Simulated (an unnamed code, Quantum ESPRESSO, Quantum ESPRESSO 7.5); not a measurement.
# Evanescent states of CsBr, caesium chloride type, lattice constant set to 4.205 Å

Aim: how fast states decay in the gap of CsBr, caesium chloride type, lattice constant set to 4.205 Å.

Main program and level: Quantum ESPRESSO 7.5; plane-wave DFT, PBE, GBRV ultrasoft pseudopotentials (cross-check by the unnamed code with PAW datasets).

The structure was built from a prototype and need not be the compound's stable phase.

### 1. Starting point

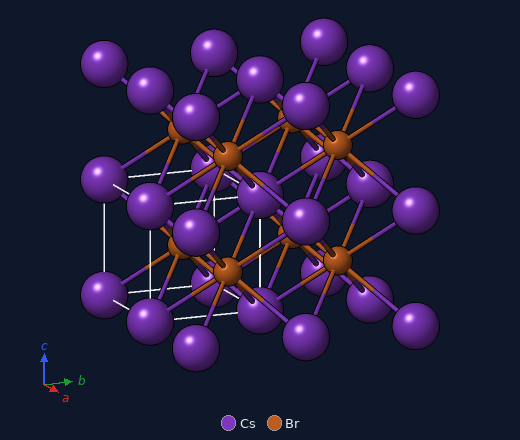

The starting structure, seen from the side, with the c axis up (caesium purple, bromine orange). 2×2×2 cells are drawn. Some periodic images of atoms are drawn too.

### 2. SCF with pw.x

pwcond needs a cell whose third axis lies along the current and stands perpendicular to the other two.

Input file scf.in:

```
&control
  prefix = 'scf'
  outdir = './out'
  pseudo_dir = './pseudo'
  calculation = 'scf'
  tprnfor = .true.
/
&system
  ibrav = 0
  nat = 2
  ntyp = 2
  ecutwfc = 40
  ecutrho = 200
  occupations = 'fixed'
  nbnd = 12
/
&electrons
  conv_thr = 1e-09
  mixing_beta = 0.6
  electron_maxstep = 120
/
ATOMIC_SPECIES
  Cs  132.9055  cs_pbe_v1.uspp.F.UPF
  Br  79.9040  br_pbe_v1.4.uspp.F.UPF
CELL_PARAMETERS angstrom
  4.20500000000000 0.00000000000000 0.00000000000000
  0.00000000000000 4.20500000000000 0.00000000000000
  0.00000000000000 0.00000000000000 4.20500000000000
ATOMIC_POSITIONS crystal
  Cs  0.000000000000 0.000000000000 0.000000000000
  Br  0.500000000000 0.500000000000 0.500000000000
K_POINTS automatic
  6 6 6 0 0 0
```

Launch:

```bash
OMP_NUM_THREADS=1 mpirun -n 2 pw.x -nk 2 -in scf.in > scf.out
```

Log:

```text
Program PWSCF v.7.5 starts
[citation notice left out]

     Parallel version (MPI & OpenMP), running on       2 processor cores
     Number of MPI processes:                 2
     Threads/MPI process:                     1

     MPI processes distributed on     1 nodes
[...]
Current dimensions of program PWSCF are:
     Max number of different atomic species (ntypx) = 10
     Max number of k-points (npk) =  40000
     Max angular momentum in pseudopotentials (lmaxx) =  4
     Message from routine setup:
     using ibrav=0 with symmetry is DISCOURAGED, use correct ibrav instead

     K-points division:     npool     =       2
     Subspace diagonalization in iterative solution of the eigenvalue problem:
     a serial algorithm will be used

     G-vector sticks info
     --------------------
     sticks:   dense  smooth     PW     G-vecs:    dense   smooth      PW
     Sum         997     793    241                23847    17071    2945

     Using Slab Decomposition

     bravais-lattice index     =            0
     lattice parameter (alat)  =       7.9463  a.u.
     unit-cell volume          =     501.7583 (a.u.)^3
     number of atoms/cell      =            2
     number of atomic types    =            2
     number of electrons       =        16.00
     number of Kohn-Sham states=           12
     kinetic-energy cutoff     =      40.0000  Ry
     charge density cutoff     =     200.0000  Ry
     scf convergence threshold =      1.0E-09
     mixing beta               =       0.6000
     number of iterations used =            8  plain     mixing
     Exchange-correlation=  SLA  PW   PBX  PBC
                           (   1   4   3   4   0   0   0)

     celldm(1)=   7.946298  celldm(2)=   0.000000  celldm(3)=   0.000000
     celldm(4)=   0.000000  celldm(5)=   0.000000  celldm(6)=   0.000000

     crystal axes: (cart. coord. in units of alat)
               a(1) = (   1.000000   0.000000   0.000000 )
               a(2) = (   0.000000   1.000000   0.000000 )
               a(3) = (   0.000000   0.000000   1.000000 )

     reciprocal axes: (cart. coord. in units 2 pi/alat)
               b(1) = (  1.000000  0.000000  0.000000 )
               b(2) = (  0.000000  1.000000  0.000000 )
               b(3) = (  0.000000  0.000000  1.000000 )

     PseudoPot. # 1 for Cs read from file:
     ./pseudo/cs_pbe_v1.uspp.F.UPF
     Pseudo is Ultrasoft + core correction, Zval =  9.0
     Generated by new atomic code, or converted to UPF format
     Using radial grid of  905 points,  6 beta functions with:
                l(1) =   0
                l(2) =   0
                l(3) =   1
                l(4) =   1
                l(5) =   2
                l(6) =   2
     Q(r) pseudized with  6 coefficients,  rinner =    1.500   1.500   1.500
                                                       1.500   1.500

     PseudoPot. # 2 for Br read from file:
     ./pseudo/br_pbe_v1.4.uspp.F.UPF
     Pseudo is Ultrasoft + core correction, Zval =  7.0
     Generated by new atomic code, or converted to UPF format
     Using radial grid of  879 points,  6 beta functions with:
                l(1) =   0
                l(2) =   0
                l(3) =   1
                l(4) =   1
                l(5) =   2
                l(6) =   2
     Q(r) pseudized with  8 coefficients,  rinner =    1.100   1.100   1.100
                                                       1.100   1.100

     atomic species   valence    mass     pseudopotential
     Cs                9.00   132.90550     Cs( 1.00)
     Br                7.00    79.90400     Br( 1.00)

     48 Sym. Ops., with inversion, found

   Cartesian axes

     site n.     atom                  positions (alat units)
         1        Cs     tau(   1) = (   0.0000000   0.0000000   0.0000000  )
         2        Br     tau(   2) = (   0.5000000   0.5000000   0.5000000  )

     number of k points=    20
                       cart. coord. in units 2pi/alat
        k(    1) = (   0.0000000   0.0000000   0.0000000), wk =   0.0092593
        k(    2) = (   0.0000000   0.0000000   0.1666667), wk =   0.0555556
        k(    3) = (   0.0000000   0.0000000   0.3333333), wk =   0.0555556
        k(    4) = (   0.0000000   0.0000000  -0.5000000), wk =   0.0277778
        k(    5) = (   0.0000000   0.1666667   0.1666667), wk =   0.1111111
        k(    6) = (   0.0000000   0.1666667   0.3333333), wk =   0.2222222
        k(    7) = (   0.0000000   0.1666667  -0.5000000), wk =   0.1111111
        k(    8) = (   0.0000000   0.3333333   0.3333333), wk =   0.1111111
        k(    9) = (   0.0000000   0.3333333  -0.5000000), wk =   0.1111111
        k(   10) = (   0.0000000  -0.5000000  -0.5000000), wk =   0.0277778
[...]
k(   20) = (  -0.5000000  -0.5000000  -0.5000000), wk =   0.0092593

     Dense  grid:    23847 G-vectors     FFT dimensions: (  36,  36,  36)

     Smooth grid:    17071 G-vectors     FFT dimensions: (  32,  32,  32)

     Estimated max dynamical RAM per process >      55.77 MB

     Estimated total dynamical RAM >     105.72 MB

     Initial potential from superposition of free atoms

     starting charge      15.9606, renormalised to      16.0000
     Starting wfcs are   17 randomized atomic wfcs

     total cpu time spent up to now is        1.2 secs

     per-process dynamical memory:    50.8 Mb

     Self-consistent Calculation

     iteration #  1     ecut=    40.00 Ry     beta= 0.60
     Davidson diagonalization with overlap
     ethr =  1.00E-02,  avg # of iterations =  3.6

     Threshold (ethr) on eigenvalues was too large:
     Diagonalizing with lowered threshold

     Davidson diagonalization with overlap
     ethr =  3.18E-04,  avg # of iterations =  3.0

     total cpu time spent up to now is        2.4 secs

     total energy              =    -110.15337881 Ry
     estimated scf accuracy    <       0.04887429 Ry

     iteration #  2     ecut=    40.00 Ry     beta= 0.60
[...]
total energy              =    -110.16736137 Ry
     estimated scf accuracy    <       0.00528458 Ry

     iteration #  3     ecut=    40.00 Ry     beta= 0.60
[...]
total energy              =    -110.16828953 Ry
     estimated scf accuracy    <       0.00035182 Ry

     iteration #  4     ecut=    40.00 Ry     beta= 0.60
[...]
total energy              =    -110.16832934 Ry
     estimated scf accuracy    <       0.00001060 Ry

     iteration #  5     ecut=    40.00 Ry     beta= 0.60
[...]
total energy              =    -110.16833401 Ry
     estimated scf accuracy    <       0.00000030 Ry

     iteration #  6     ecut=    40.00 Ry     beta= 0.60
[...]
total energy              =    -110.16833448 Ry
     estimated scf accuracy    <          1.9E-09 Ry

     iteration #  7     ecut=    40.00 Ry     beta= 0.60
[...]
End of self-consistent calculation

          k = 0.0000 0.0000 0.0000 (  2103 PWs)   bands (ev):

   -16.0799  -8.8321  -2.6471  -2.6471  -2.6471   3.6229   3.6229   3.6229
     8.3753   8.4731   8.4731  12.9380

          k = 0.0000 0.0000 0.1667 (  2128 PWs)   bands (ev):

   -16.0627  -8.8398  -2.7647  -2.6147  -2.6147   3.1699   3.5601   3.5601
     8.6588   9.0697   9.1329  12.7705

          k = 0.0000 0.0000 0.3333 (  2140 PWs)   bands (ev):

   -16.0279  -8.8578  -2.9732  -2.5479  -2.5479   2.4625   3.4299   3.4299
     9.1594  10.4400  10.6852  12.6743

          k = 0.0000 0.0000-0.5000 (  2104 PWs)   bands (ev):

   -16.0103  -8.8682  -3.0655  -2.5135  -2.5135   2.1653   3.3625   3.3625
     9.5638  11.2150  11.7306  11.7450

          k = 0.0000 0.1667 0.1667 (  2135 PWs)   bands (ev):

   -16.0463  -8.8369  -2.8355  -2.6797  -2.5853   3.0015   3.4203   3.5270
     9.0413   9.4762   9.5320  12.2040

          k = 0.0000 0.1667 0.3333 (  2134 PWs)   bands (ev):

   -16.0129  -8.8332  -3.0362  -2.7282  -2.5250   2.5859   3.3048   3.4550
     9.4701  10.1842  10.8606  11.9232

[...]
highest occupied, lowest unoccupied level (ev):     3.6229    8.3753

!    total energy              =    -110.16833448 Ry
     estimated scf accuracy    <          1.9E-10 Ry

     The total energy is the sum of the following terms:
     one-electron contribution =      -2.89166605 Ry
     hartree contribution      =       8.37208688 Ry
     xc contribution           =     -56.51523379 Ry
     ewald contribution        =     -59.13352152 Ry

     convergence has been achieved in   7 iterations

     Forces acting on atoms (cartesian axes, Ry/au):

     atom    1 type  1   force =     0.00000000    0.00000000    0.00000000
     atom    2 type  2   force =     0.00000000    0.00000000    0.00000000

     Total force =     0.000000     Total SCF correction =     0.000000

[...]
=------------------------------------------------------------------------------=
   JOB DONE.
=------------------------------------------------------------------------------=
```

It took 8 s on 2 MPI ranks of Arm Neoverse N1, shared host; peak memory 0.19 GiB; 14 s of CPU time.

Read from the output:

| Item | Value |
| --- | --- |
| free energy | -1498.9166 eV |
| valence top, on the run's zero | 3.623 eV |
| conduction bottom, on the run's zero | 8.375 eV |
| gap by band count | 4.752 eV |

The run needed 7 iterations to bring the estimated error under 1e-09 Ry.

[end of part 1 of 4]

[Logs are printed without paths, hosts, clocks, repeated set-up lines and the standing remarks that a program may print on its own settings, such as how far it seeks lower states.]

[Hosts, paths, dates, database ids (printed as entryN), source tags and the programs' standing remarks are cut or masked in the printed files.]

[Maps of the electrostatic potential energy from the unnamed code leave out the sawtooth potential of an applied field or a dipole correction, so their vacuum need not be flat; planar profiles and work functions include it.]
